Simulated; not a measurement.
# F2H6O2Si3: molecular dynamics

Aim: follow the molecule's vibrations and see whether its bonds hold. The start is relaxed first. Runs: 250 steps of 0.5 fs under a Langevin thermostat at 700 K; 250 steps of 0.5 fs at constant energy (fourth-order Milne integrator), with velocities drawn for 500 K. SMILES of the start: F[Si](F)(O[SiH3])O[SiH3].

Program: an electronic-structure code. Level of theory: RKS B3LYP-D4/STO-3G. These are calculated values, not measurements.

## (1) The system as given

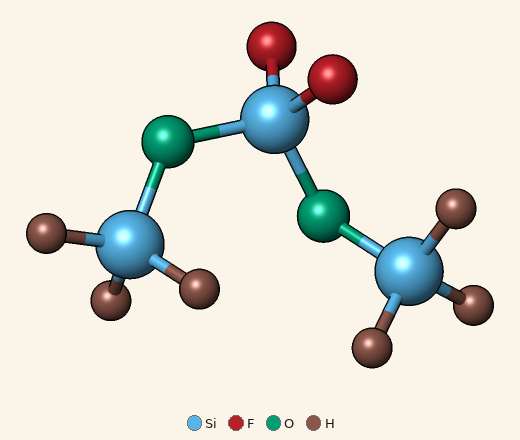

Start, viewed from a chosen angle; silicon blue, fluorine red, oxygen teal, hydrogen brown.

As a file:

```xyz
13

Si    0.0000    0.0000    0.0000
F     0.0000    0.0000    1.5900
F     1.4994    0.0000   -0.5295
O    -0.7913    1.3709   -0.5594
Si   -2.4002    1.4263   -1.0396
H    -3.2124    0.6421   -0.1138
H    -2.8620    2.8114   -1.0378
H    -2.5267    0.8736   -2.3850
O    -0.7913   -1.3709   -0.5594
Si   -1.6730   -2.4329    0.3983
H    -1.2634   -2.2870    1.7920
H    -3.0964   -2.1323    0.2761
H    -1.4264   -3.8036   -0.0398
```

## (2) Relaxing the start

input.yaml reads:

```yaml
crystal:
  periodic: [false, false, false]
  atoms:
    - { symbol: Si, position_ang: [0.0, 0.0, 0.0] }
    - { symbol: F, position_ang: [0.0, 0.0, 1.59] }
    - { symbol: F, position_ang: [1.4994, 0.0, -0.5295] }
    - { symbol: O, position_ang: [-0.7913, 1.3709, -0.5594] }
    - { symbol: Si, position_ang: [-2.4002, 1.4263, -1.0396] }
    - { symbol: H, position_ang: [-3.2124, 0.6421, -0.1138] }
    - { symbol: H, position_ang: [-2.862, 2.8114, -1.0378] }
    - { symbol: H, position_ang: [-2.5267, 0.8736, -2.385] }
    - { symbol: O, position_ang: [-0.7913, -1.3709, -0.5594] }
    - { symbol: Si, position_ang: [-1.673, -2.4329, 0.3983] }
    - { symbol: H, position_ang: [-1.2634, -2.287, 1.792] }
    - { symbol: H, position_ang: [-3.0964, -2.1323, 0.2761] }
    - { symbol: H, position_ang: [-1.4264, -3.8036, -0.0398] }
basis:
  gaussian: { orbitals: STO-3G }
hamiltonian:
  xc: b3lyp
  dispersion: d4
relax:
  f_tol: 0.02
  max_steps: 40
```

Started as:

```console
$ dft run input.yaml --threads 1 --pin off --max-ram 2048MiB --backend cpu --events-out ev --progress --plain --runs-dir out
```

The log of the run (excerpt; [...] marks lines left out):

```text
Warning: RAYON_NUM_THREADS=1 ignored (pool sized by the plan → 1); use --threads N
[...]
Functional definition: B3LYP
[...]
735 factors; integrals over basis functions are off by at most 7.5e-6 eV
[...]
mean field -32851.44978764 eV, -1207.2685121835 hartree, gradient 1.6e-5 eV, S^2 0.000000; 0 other end points of the search recorded, 0 dependent functions left out
[...]
reference -32851.44999705 eV, -1207.2685198789 hartree; 41, 41 occupied and 12, 12 virtual orbitals, 735 factors
relax step   1: F+E_penalty+E_count = -32852.03716219 eV  Δ(F+E_penalty+E_count) = +0.000e0 eV  max|allowed force component| = 2.161e0 eV/Å  Δτ_max = 0.0000 Å  (23 SCF iters, accepted)
[...]
relax step   6: F+E_penalty+E_count = -32852.16286103 eV  Δ(F+E_penalty+E_count) = +1.201e-3 eV  max|allowed force component| = 3.090e-1 eV/Å  Δτ_max = 0.1954 Å  (26 SCF iters, rejected (line search))
[...]
relax step  11: F+E_penalty+E_count = -32852.18101577 eV  Δ(F+E_penalty+E_count) = -2.251e-3 eV  max|allowed force component| = 2.831e-1 eV/Å  Δτ_max = 0.1900 Å  (25 SCF iters, accepted)
[...]
relax step  16: F+E_penalty+E_count = -32852.21004566 eV  Δ(F+E_penalty+E_count) = -3.841e-3 eV  max|allowed force component| = 9.729e-2 eV/Å  Δτ_max = 0.0976 Å  (25 SCF iters, accepted)
[...]
relax step  19: F+E_penalty+E_count = -32852.21515402 eV  Δ(F+E_penalty+E_count) = -1.561e-3 eV  max|allowed force component| = 1.664e-2 eV/Å  Δτ_max = 0.0522 Å  (23 SCF iters, accepted)
relax step  20: F+E_penalty+E_count = -32852.21609182 eV  Δ(F+E_penalty+E_count) = -9.378e-4 eV  max|allowed force component| = 5.402e-2 eV/Å  Δτ_max = 0.1019 Å  (22 SCF iters, accepted)
```

## (3) The log goes on: start relaxed

The log, continued:

```text
relax step  21: F+E_penalty+E_count = -32852.21656279 eV  Δ(F+E_penalty+E_count) = -4.710e-4 eV  max|allowed force component| = 3.826e-2 eV/Å  Δτ_max = 0.0375 Å  (23 SCF iters, accepted)
relax step  22: F+E_penalty+E_count = -32852.21692841 eV  Δ(F+E_penalty+E_count) = -3.656e-4 eV  max|allowed force component| = 2.022e-2 eV/Å  Δτ_max = 0.0444 Å  (22 SCF iters, accepted)
relax step  23: F+E_penalty+E_count = -32852.21718426 eV  Δ(F+E_penalty+E_count) = -2.558e-4 eV  max|allowed force component| = 1.673e-2 eV/Å  Δτ_max = 0.0571 Å  (23 SCF iters, accepted)
relax step  24: F+E_penalty+E_count = -32852.21726389 eV  Δ(F+E_penalty+E_count) = -7.963e-5 eV  max|allowed force component| = 2.587e-2 eV/Å  Δτ_max = 0.0446 Å  (23 SCF iters, accepted)
relax step  25: F+E_penalty+E_count = -32852.21738790 eV  Δ(F+E_penalty+E_count) = -1.240e-4 eV  max|allowed force component| = 2.140e-2 eV/Å  Δτ_max = 0.0058 Å  (21 SCF iters, accepted)
[...]
the calculation of the forces begins
reference -32851.64355847 eV, -1207.2756331299 hartree; 41, 41 occupied and 12, 12 virtual orbitals, 735 factors
relax step  26: F+E_penalty+E_count = -32852.21735420 eV  Δ(F+E_penalty+E_count) = +3.370e-5 eV  max|allowed force component| = 5.550e-2 eV/Å  Δτ_max = 0.0137 Å  (23 SCF iters, rejected (line search))
these checks for a lower state are left out or cut short: starts, cluster_reference, orbital_swaps, neighbouring_geometries, increment
735 factors; integrals over basis functions are off by at most 1.5e-5 eV
mean field -32851.64400645 eV, -1207.2756495931 hartree, gradient 1.9e-5 eV, S^2 0.000000; 0 other end points of the search recorded, 0 dependent functions left out
the calculation of the forces begins
reference -32851.64421439 eV, -1207.2756572344 hartree; 41, 41 occupied and 12, 12 virtual orbitals, 735 factors
relax step  27: F+E_penalty+E_count = -32852.21751139 eV  Δ(F+E_penalty+E_count) = -1.235e-4 eV  max|allowed force component| = 1.490e-2 eV/Å  Δτ_max = 0.0068 Å  (20 SCF iters, accepted)
these checks for a lower state are left out or cut short: starts, cluster_reference, orbital_swaps, neighbouring_geometries, increment
735 factors; integrals over basis functions are off by at most 1.4e-5 eV
mean field -32851.64567514 eV, -1207.2757109161 hartree, gradient 9.9e-6 eV, S^2 0.000000; 0 other end points of the search recorded, 0 dependent functions left out
the calculation of the forces begins
reference -32851.64588388 eV, -1207.2757185873 hartree; 41, 41 occupied and 12, 12 virtual orbitals, 735 factors
relax step  28: F+E_penalty+E_count = -32852.21791334 eV  Δ(F+E_penalty+E_count) = -4.019e-4 eV  max|allowed force component| = 2.513e-2 eV/Å  Δτ_max = 0.0738 Å  (26 SCF iters, accepted)
these checks for a lower state are left out or cut short: starts, cluster_reference, orbital_swaps, neighbouring_geometries, increment
735 factors; integrals over basis functions are off by at most 1.5e-5 eV
mean field -32851.64700261 eV, -1207.2757596999 hartree, gradient 1.9e-5 eV, S^2 0.000000; 0 other end points of the search recorded, 0 dependent functions left out
the calculation of the forces begins
reference -32851.64721149 eV, -1207.2757673759 hartree; 41, 41 occupied and 12, 12 virtual orbitals, 735 factors
relax step  29: F+E_penalty+E_count = -32852.21660983 eV  Δ(F+E_penalty+E_count) = +1.304e-3 eV  max|allowed force component| = 1.351e-1 eV/Å  Δτ_max = 0.1423 Å  (24 SCF iters, rejected (line search))
these checks for a lower state are left out or cut short: starts, cluster_reference, orbital_swaps, neighbouring_geometries, increment
735 factors; integrals over basis functions are off by at most 1.5e-5 eV
mean field -32851.64708977 eV, -1207.2757629030 hartree, gradient 9.5e-6 eV, S^2 0.000000; 0 other end points of the search recorded, 0 dependent functions left out
the calculation of the forces begins
reference -32851.64729892 eV, -1207.2757705890 hartree; 41, 41 occupied and 12, 12 virtual orbitals, 735 factors
relax step  30: F+E_penalty+E_count = -32852.21812571 eV  Δ(F+E_penalty+E_count) = -2.124e-4 eV  max|allowed force component| = 3.594e-2 eV/Å  Δτ_max = 0.0679 Å  (24 SCF iters, accepted)
these checks for a lower state are left out or cut short: starts, cluster_reference, orbital_swaps, neighbouring_geometries, increment
735 factors; integrals over basis functions are off by at most 1.5e-5 eV
mean field evaluation 192: about -32851.6474 eV, gradient 8.4e-5 eV
mean field -32851.64739943 eV, -1207.2757742828 hartree, gradient 8.4e-5 eV, S^2 0.000000; 0 other end points of the search recorded, 0 dependent functions left out
the calculation of the forces begins
reference -32851.64760843 eV, -1207.2757819633 hartree; 41, 41 occupied and 12, 12 virtual orbitals, 735 factors
relax step  31: F+E_penalty+E_count = -32852.21822612 eV  Δ(F+E_penalty+E_count) = -1.004e-4 eV  max|allowed force component| = 3.030e-2 eV/Å  Δτ_max = 0.0153 Å  (23 SCF iters, accepted)
these checks for a lower state are left out or cut short: starts, cluster_reference, orbital_swaps, neighbouring_geometries, increment
735 factors; integrals over basis functions are off by at most 1.5e-5 eV
mean field -32851.64763690 eV, -1207.2757830095 hartree, gradient 1.4e-5 eV, S^2 0.000000; 0 other end points of the search recorded, 0 dependent functions left out
the calculation of the forces begins
reference -32851.64784591 eV, -1207.2757906904 hartree; 41, 41 occupied and 12, 12 virtual orbitals, 735 factors
relax step  32: F+E_penalty+E_count = -32852.21837098 eV  Δ(F+E_penalty+E_count) = -1.449e-4 eV  max|allowed force component| = 1.691e-2 eV/Å  Δτ_max = 0.0104 Å  (21 SCF iters, accepted)
735 factors; integrals over basis functions are off by at most 1.5e-5 eV
mean field -32851.64763690 eV, -1207.2757830095 hartree, gradient 1.4e-5 eV, S^2 0.000000; 1 other end points of the search recorded, 0 dependent functions left out
the calculation of the forces begins
reference -32851.64784591 eV, -1207.2757906904 hartree; 41, 41 occupied and 12, 12 virtual orbitals, 735 factors
Total energy: -32852.21857998 eV, -1207.2967647808 hartree
Atom 0 at    -0.316763     0.109402     0.254847 Å, force    -0.003880     0.000139    -0.009243 eV/Å
Atom 1 at    -0.333547     0.117444     1.883432 Å, force     0.005465    -0.003170    -0.002448 eV/Å
Atom 2 at     1.236746    -0.052547    -0.195556 Å, force    -0.016910     0.006864     0.007499 eV/Å
Atom 3 at    -0.923580     1.538142    -0.353079 Å, force     0.012245    -0.010309     0.001760 eV/Å
Atom 4 at    -2.324842     1.490964    -1.310191 Å, force    -0.009704     0.000605    -0.008203 eV/Å
Atom 5 at    -3.458524     0.921201    -0.607201 Å, force     0.009009     0.005098    -0.005081 eV/Å
Atom 6 at    -2.623299     2.868953    -1.630052 Å, force    -0.000396    -0.010203     0.000144 eV/Å
Atom 7 at    -2.130632     0.757028    -2.545557 Å, force    -0.002950     0.006409     0.007004 eV/Å
Atom 8 at    -1.267860    -1.119665    -0.361151 Å, force     0.009514     0.005136     0.014071 eV/Å
Atom 9 at    -1.532334    -2.560164     0.488843 Å, force    -0.006126    -0.003296    -0.005247 eV/Å
Atom 10 at    -0.291907    -3.168908     0.929465 Å, force     0.009014    -0.000595     0.001498 eV/Å
Atom 11 at    -2.367480    -2.344474     1.654452 Å, force    -0.001132     0.003730     0.005653 eV/Å
Atom 12 at    -2.209676    -3.459776    -0.416150 Å, force    -0.004149    -0.000408    -0.007408 eV/Å
Dipole moment:    -0.120541    -0.164919     0.010336 e Å
```

Wall time 1.8 min (1 thread of AMD EPYC 7R43 (Zen 3), shared host); peak memory 0.17 GiB.

Step by step, one in 2:

```csv
step,energy from step 1 (eV),largest force component (eV/Å)
1,0.0000,2.1608
3,-0.1167,0.1785
5,-0.1269,0.1134
7,-0.1331,0.0849
9,-0.1379,0.1383
11,-0.1439,0.2831
13,-0.1612,0.1179
15x,-0.1683,0.2650
17,-0.1747,0.1198
19,-0.1780,0.0166
21,-0.1794,0.0383
23,-0.1800,0.0167
25,-0.1802,0.0214
27,-0.1803,0.0149
29x,-0.1794,0.1351
31,-0.1811,0.0303
32,-0.1812,0.0169
```

Step 1 is the start. 4 steps were tried and not accepted (6, 15, 26, 29; marked x where the table lists them).

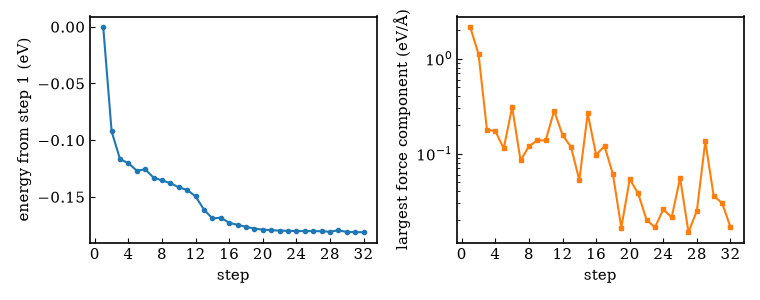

Energy and largest force along the relaxation.

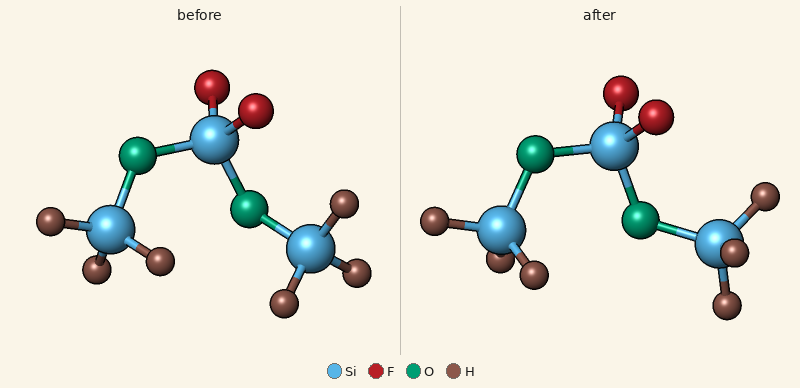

The structure before (left) and after (right), drawn at the same scale.

After: Bond lengths: Si1–F2 1.629 Å, Si1–F3 1.626 Å, Si1–O4 1.667 Å, O4–Si5 1.698 Å, Si5–H6 1.451 Å, Si5–H7 1.446 Å, Si5–H8 1.450 Å, Si1–O9 1.672 Å, O9–Si10 1.693 Å, Si10–H11 1.450 Å, Si10–H12 1.450 Å, Si10–H13 1.445 Å. Angles (14 of 20 angles, heavy atoms first): F2–Si1–F3 106.7°, F2–Si1–O4 110.9°, F2–Si1–O9 111.5°, F3–Si1–O4 109.4°, F3–Si1–O9 111.6°, O4–Si1–O9 106.8°, Si1–O4–Si5 118.8°, Si1–O9–Si10 122.0°, O4–Si5–H6 112.5°, O4–Si5–H7 105.6°, O4–Si5–H8 112.6°, O9–Si10–H11 112.1°, O9–Si10–H12 111.5°, O9–Si10–H13 106.8°.

## (4) Run 1

250 steps of 0.5 fs under a Langevin thermostat at 700 K, from the relaxed start.

input.yaml reads:

```yaml
crystal:
  periodic: [false, false, false]
  atoms:
    - { symbol: Si, position_ang: [-0.316763, 0.109402, 0.254847] }
    - { symbol: F, position_ang: [-0.333547, 0.117444, 1.883432] }
    - { symbol: F, position_ang: [1.236746, -0.052547, -0.195556] }
    - { symbol: O, position_ang: [-0.92358, 1.538142, -0.353079] }
    - { symbol: Si, position_ang: [-2.324842, 1.490964, -1.310191] }
    - { symbol: H, position_ang: [-3.458524, 0.921201, -0.607201] }
    - { symbol: H, position_ang: [-2.623299, 2.868953, -1.630052] }
    - { symbol: H, position_ang: [-2.130632, 0.757028, -2.545557] }
    - { symbol: O, position_ang: [-1.26786, -1.119665, -0.361151] }
    - { symbol: Si, position_ang: [-1.532334, -2.560164, 0.488843] }
    - { symbol: H, position_ang: [-0.291907, -3.168908, 0.929465] }
    - { symbol: H, position_ang: [-2.36748, -2.344474, 1.654452] }
    - { symbol: H, position_ang: [-2.209676, -3.459776, -0.41615] }
basis:
  gaussian: { orbitals: STO-3G }
hamiltonian:
  xc: b3lyp
  dispersion: d4
md:
  timestep: 0.5
  n_steps: 250
  ensemble: nvt_langevin
  temperature: 700.0
  initial_velocities: maxwell_boltzmann
  seed: 334256
  friction: 0.05
```

Started as:

```console
$ dft run input.yaml --threads 1 --pin off --max-ram 2048MiB --backend cpu --events-out ev --progress --plain --runs-dir out
```

The log of the run (excerpt; [...] marks lines left out):

```text
Warning: RAYON_NUM_THREADS=1 ignored (pool sized by the plan → 1); use --threads N
[...]
[... 1 set-up line as earlier in the session ...]
[...]
738 factors; integrals over basis functions are off by at most 1.1e-5 eV
[...]
mean field -32851.64761436 eV, -1207.2757821813 hartree, gradient 1.7e-5 eV, S^2 0.000000; 0 other end points of the search recorded, 0 dependent functions left out
[...]
reference -32851.64782307 eV, -1207.2757898513 hartree; 41, 41 occupied and 12, 12 virtual orbitals, 738 factors
md step     0: t =     0.00 fs  T =   646.2 K  F+E_penalty+E_count = -32852.21834846 eV  E_kin = 1.085784 eV  (22 SCF iters)
[...]
md step    18: t =     9.00 fs  T =   470.4 K  F+E_penalty+E_count = -32851.51947883 eV  E_kin = 0.790455 eV  (28 SCF iters, 3 dispersion substeps)
[...]
md step    36: t =    18.00 fs  T =   481.3 K  F+E_penalty+E_count = -32851.35023535 eV  E_kin = 0.808703 eV  (24 SCF iters, 3 dispersion substeps)
[...]
md step    54: t =    27.00 fs  T =   824.6 K  F+E_penalty+E_count = -32851.63802351 eV  E_kin = 1.385620 eV  (24 SCF iters, 3 dispersion substeps)
[...]
md step    72: t =    36.00 fs  T =   729.8 K  F+E_penalty+E_count = -32851.27303006 eV  E_kin = 1.226396 eV  (26 SCF iters, 3 dispersion substeps)
md step    73: t =    36.50 fs  T =   693.9 K  F+E_penalty+E_count = -32851.25430356 eV  E_kin = 1.166064 eV  (23 SCF iters, 3 dispersion substeps)
```

## (5) More of the same log: dynamics from the start

The log, continued (excerpt; [...] marks lines left out):

```text
md step    74: t =    37.00 fs  T =   722.0 K  F+E_penalty+E_count = -32851.23161490 eV  E_kin = 1.213163 eV  (27 SCF iters, 3 dispersion substeps)
[...]
md step    99: t =    49.50 fs  T =   846.7 K  F+E_penalty+E_count = -32851.01246584 eV  E_kin = 1.422708 eV  (27 SCF iters, 3 dispersion substeps)
[...]
md step   124: t =    62.00 fs  T =   615.9 K  F+E_penalty+E_count = -32851.15437350 eV  E_kin = 1.034914 eV  (28 SCF iters, 3 dispersion substeps)
[...]
md step   149: t =    74.50 fs  T =   499.6 K  F+E_penalty+E_count = -32850.60003233 eV  E_kin = 0.839445 eV  (27 SCF iters, 3 dispersion substeps)
[...]
md step   172: t =    86.00 fs  T =   517.2 K  F+E_penalty+E_count = -32851.28802032 eV  E_kin = 0.869044 eV  (27 SCF iters, 3 dispersion substeps)
md step   173: t =    86.50 fs  T =   498.4 K  F+E_penalty+E_count = -32851.25147469 eV  E_kin = 0.837536 eV  (26 SCF iters, 3 dispersion substeps)
```

## (6) The output, continued: dynamics from the start

Output, continued (excerpt; [...] marks lines left out):

```text
md step   174: t =    87.00 fs  T =   481.0 K  F+E_penalty+E_count = -32851.22112785 eV  E_kin = 0.808205 eV  (25 SCF iters, 3 dispersion substeps)
[...]
md step   193: t =    96.50 fs  T =   694.8 K  F+E_penalty+E_count = -32851.16986904 eV  E_kin = 1.167599 eV  (26 SCF iters, 3 dispersion substeps)
[...]
md step   212: t =   106.00 fs  T =   856.3 K  F+E_penalty+E_count = -32851.25616795 eV  E_kin = 1.438917 eV  (27 SCF iters, 3 dispersion substeps)
[...]
md step   231: t =   115.50 fs  T =   674.7 K  F+E_penalty+E_count = -32850.96759039 eV  E_kin = 1.133747 eV  (27 SCF iters, 3 dispersion substeps)
[...]
md step   249: t =   124.50 fs  T =   890.7 K  F+E_penalty+E_count = -32851.38897711 eV  E_kin = 1.496741 eV  (26 SCF iters, 3 dispersion substeps)
[...]
Atom 3 at    -0.963413     1.681544    -0.552995 Å, force    -0.511474     0.459771    -0.779524 eV/Å
Atom 4 at    -2.423882     1.492145    -1.502145 Å, force     2.454364     0.394510    -1.229679 eV/Å
Atom 5 at    -3.338822     0.999697    -0.516721 Å, force    -0.963822     0.026723    -0.158197 eV/Å
Atom 6 at    -2.706918     2.863863    -2.172593 Å, force     0.133732    -1.995382     1.070392 eV/Å
Atom 7 at    -2.046063     0.412367    -2.514909 Å, force    -1.023562     1.293568     0.769025 eV/Å
Atom 8 at    -0.976732    -1.103337    -0.742376 Å, force     0.805416     1.676375     0.177985 eV/Å
Atom 9 at    -1.470338    -2.299939     0.300391 Å, force    -1.884626    -0.317975     1.821507 eV/Å
Atom 10 at    -0.987555    -2.238377     1.742978 Å, force     0.170121    -0.482203    -1.669394 eV/Å
Atom 11 at    -2.921181    -2.194192     0.512837 Å, force     0.359139     0.171863    -0.111090 eV/Å
Atom 12 at    -1.382154    -3.472114    -0.514435 Å, force     0.589493    -0.779570     0.313354 eV/Å
Dipole moment:    -0.195294     0.071421    -0.096625 e Å
```

Wall time 19 min (1 thread of AMD EPYC 7R43 (Zen 3), shared host); peak memory 0.16 GiB.

## (7) The trajectory

One step in 18; energies are changes from step 0:

```csv
time (fs),T (K),potential energy change (meV/atom)
0.0,646,0.0
9.0,470,53.8
18.0,481,66.8
27.0,825,44.6
36.0,730,72.7
45.0,1156,57.4
54.0,626,97.2
63.0,620,78.1
72.0,568,118.6
81.0,562,79.4
90.0,580,75.3
99.0,763,90.0
108.0,883,86.2
117.0,906,61.4
125.0,776,74.9
```

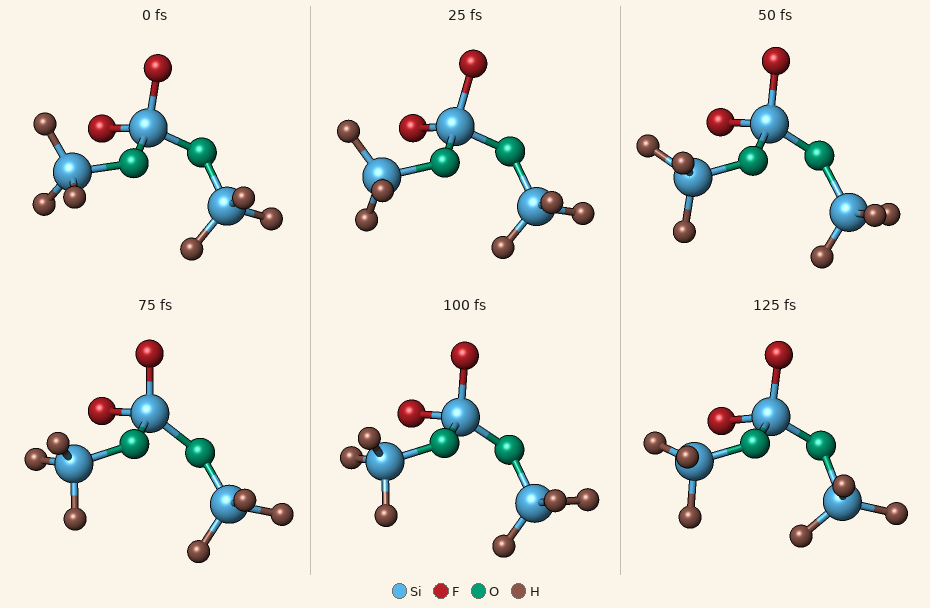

The system at six times, viewed from a chosen angle. Sticks join atoms within a bonding distance in each frame.

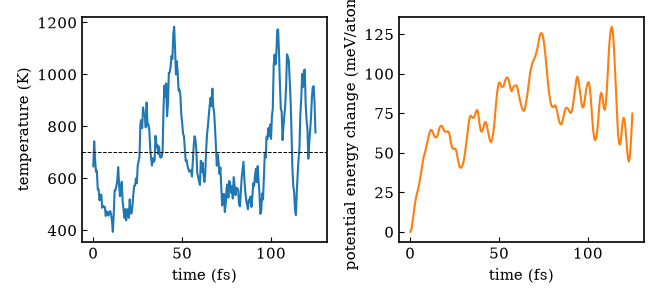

Traces against time; each panel has its own scale. The dashed line is the set temperature.

(Continued in part 2 of 2.)
